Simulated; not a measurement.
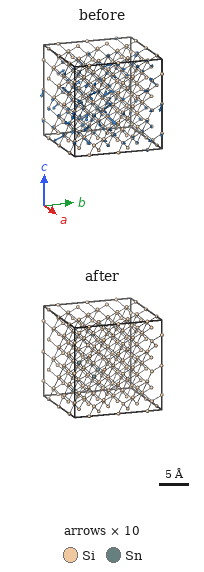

The structure of solid Si$_{210}$Sn$_{6}$ (a generated structure, set up in P1) before (top) and after (bottom) a relaxation, at one scale. The blue arrows give the displacements, magnified 10 times.

The picture is a ball-and-stick view of the cell of the calculation (origin shifted), seen slightly off an axis.

Computed with an electronic-structure code, DFT, PBEsol, PAW, plane waves. Settings: plane-wave cutoff 420 eV; k-point mesh 1 × 1 × 1; mesh shifted by (0.5, 0.5, 0.5); no spin polarisation; cell relaxed at fixed shape; force threshold 0.03 eV/Å; at most 80 steps.

### Summarise the run.

The largest moves relative to the cell, 0.23 Å, are those of Si atoms. By element the largest moves are Si 0.23 Å, Sn 0.19 Å. The volume changes by −0.2 %, with a = b = c 16.398 → 16.388 Å (−0.1 %). Among the contacts that change: Sn–Sn 2.354 → 2.705 Å, Si–Sn 2.300 → 2.516 Å, Si–Sn 2.334 → 2.539 Å, Si–Sn 2.345 → 2.526 Å. Bond angles that change, for instance: Si–Si–Sn 109.9° → 102.0°, Si–Si–Sn 109.5° → 101.9°, Si–Si–Si 109.0° → 116.6°. The space group stays P1 (No. 1). Over 4 geometry steps the energy falls by 30.4 meV per atom. Largest force component: 3 eV/Å at the start, 0.0055 eV/Å at the end. Pressure: 0.36 GPa at the start and 0.00 GPa at the end. Cost: 9.2 s on 1 × NVIDIA GB200 with 8 threads of Arm Neoverse-V2, peak memory 3.2 GiB.
